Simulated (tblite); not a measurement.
**SiI2F2 (SMILES F[Si](F)(I)I): GFN1-xTB**

Aim: the energy change on altering one bond length of SiI2F2 at GFN1-xTB, from 2 runs. The job is set up through an ASE script.

Program for the calculation: tblite 0.8.0.

10 further runs of the same task are left out: 10 set aside as unsound or not needed.

## 1. Starting point

SiI2F2: 5 atoms, total charge 0, spin state singlet. SMILES: `F[Si](F)(I)I`. The shape is that of a PBE0-D4/def2-TZVP optimisation.

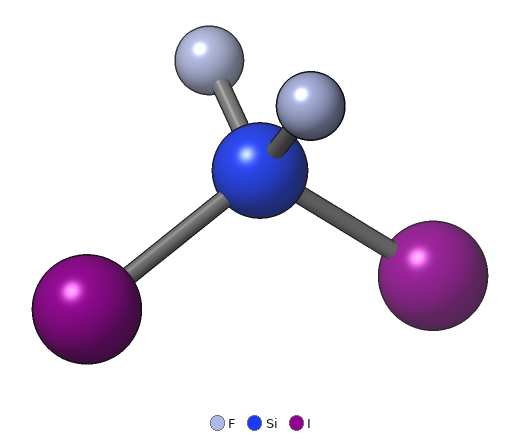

Viewed from a chosen angle; fluorine light blue, silicon blue, iodine purple.

## 2. Energy and gradient at GFN1-xTB

Input file job.py:

```python
import json
import numpy as np
from ase import Atoms
from tblite.ase import TBLite
from ase.units import kJ, mol as mol_
from ase.units import Debye

molecule = Atoms(
    symbols=["F", "Si", "F", "I", "I"],
    positions=[
        [1.308700, -1.066200, 0.018900],
        [0.066200, -0.097400, 0.103200],
        [-0.469400, -0.167200, 1.585600],
        [-1.643900, -0.886000, -1.384700],
        [0.788200, 2.143200, -0.364400],
    ],
)
start = molecule.get_positions()

molecule.calc = TBLite(
    method="GFN1-xTB",
    charge=0,
    accuracy=0.1,
    spin_polarization=1.0,
    verbosity=0,
)
print(f"E: {molecule.get_potential_energy() / (kJ / mol_):.6f} kJ/mol")
print(f"Dipole: {np.linalg.norm(molecule.get_dipole_moment()) / Debye:.4f} D")
for a, q in zip(molecule, molecule.get_charges()):
    print(f"{a.symbol}{a.index + 1} {q:+.4f}")
print("Forces (eV/angstrom):")
for a, F in zip(molecule, molecule.get_forces()):
    print(f"{a.symbol:<2} {F[0]:11.6f} {F[1]:11.6f} {F[2]:11.6f}")
json.dump(dict(energy=molecule.get_potential_energy(), forces=molecule.get_forces().tolist(), dipole=molecule.get_dipole_moment().tolist(), charges=molecule.get_charges().tolist(),
               symbols=molecule.get_chemical_symbols(), start=start.tolist(), final=molecule.positions.tolist()), open("results.json", "w"))
```

On the command line:

```sh
$ python job.py
```

What it wrote:

```text
E: -53310.580583 kJ/mol
Dipole: 1.3494 D
F1 -0.2442
Si2 +0.5069
F3 -0.2441
I4 -0.0093
I5 -0.0093
Forces (eV/angstrom):
F     0.377470   -0.342540    0.115508
Si    0.047644   -0.068667    0.090373
F    -0.064436   -0.117962    0.506500
I    -0.796889   -0.503667   -0.615304
I     0.436210    1.032837   -0.097077
```

Wall time 0.2 s (1 thread of Intel Xeon at 2.70GHz, shared host).

## 3. The distorted shape at the same level

Input file calc.py:

```python
import json
import numpy as np
from ase import Atoms
from ase.units import Bohr
from tblite.ase import TBLite
from ase.units import Debye

system = Atoms(["F", "Si", "F", "I", "I"], positions=Bohr * np.array([
    [3.177548, -2.564109, -0.012079],
    [0.125100, -0.184059, 0.195020],
    [-0.887037, -0.315962, 2.996350],
    [-3.106521, -1.674297, -2.616704],
    [1.489482, 4.050061, -0.688616],
]))
start = system.get_positions()

system.calc = TBLite(method="GFN1-xTB", accuracy=0.1, spin_polarization=1.0)
print(f"Potential energy: {system.get_potential_energy():.6f} eV")
print(f"Dipole: {np.linalg.norm(system.get_dipole_moment()) / Debye:.4f} D")
print("Charges:", np.round(system.get_charges(), 4))
print("Forces (eV/angstrom):")
for a, F in zip(system, system.get_forces()):
    print(f"{a.symbol:<2} {F[0]:11.6f} {F[1]:11.6f} {F[2]:11.6f}")
json.dump(dict(energy=system.get_potential_energy(), forces=system.get_forces().tolist(), dipole=system.get_dipole_moment().tolist(), charges=system.get_charges().tolist(),
               symbols=system.get_chemical_symbols(), start=start.tolist(), final=system.positions.tolist()), open("results.json", "w"))
```

On the command line:

```sh
$ python calc.py
```

What it wrote:

```text
------------------------------------------------------------
  cycle        total energy    energy error   density error
------------------------------------------------------------
      1     -20.13867115964  -2.0191952E+01   3.9060834E-01
      2     -20.25395339065  -1.1528223E-01   2.1578721E-01
      3     -20.25489974328  -9.4635264E-04   6.3293730E-02
      4     -20.25515619673  -2.5645344E-04   2.6987134E-02
      5     -20.25730712532  -2.1509286E-03   1.1563515E-02
      6     -20.25761662337  -3.0949805E-04   9.5799474E-03
      7     -20.25804151865  -4.2489528E-04   9.8169117E-04
      8     -20.25804669440  -5.1757565E-06   1.2370525E-05
      9     -20.25804667730   1.7100966E-08   5.7331146E-05
     10     -20.25804669451  -1.7212212E-08   2.3802528E-06
     11     -20.25804669454  -2.9018565E-11   4.5053831E-07
------------------------------------------------------------

 total:                                   0.008 sec
Potential energy: -551.249529 eV
Dipole: 3.8556 D
Charges: [-0.3848  0.5474 -0.2215  0.0295  0.0295]
Forces (eV/angstrom):
F    -3.111719    2.410259    0.257777
Si    2.790620   -2.251620    0.035176
F     0.214059   -0.240357    0.206483
I    -0.425840   -0.556295   -0.451286
I     0.532880    0.638014   -0.048150
```

Wall time 0.22 s (1 thread of Intel Xeon at 2.70GHz, shared host).

## 4. Results

Level: GFN1-xTB.

| quantity | value |
| --- | --- |
| first shape: total energy | -20.30493 Eh |
| first shape: dipole moment | 1.35 D |
| first shape: largest force on an atom | 1.126 eV/Å |
| distorted shape: total energy | -20.25805 Eh |
| distorted shape: dipole moment | 3.86 D |
| distorted shape: largest force on an atom | 3.944 eV/Å |
| energy change with the F1–Si2 bond stretched from 1.578 to 2.051 Å | 1.276 eV |

**Reading.** With the F1–Si2 bond stretched from 1.578 to 2.051 Å the energy rises by 1.28 eV (123 kJ/mol). The first shape isn't relaxed at this level, so the change isn't measured from a minimum. The largest force (first shape) is 1.13 eV/Å: the shape isn't a stationary point for this species at this level.
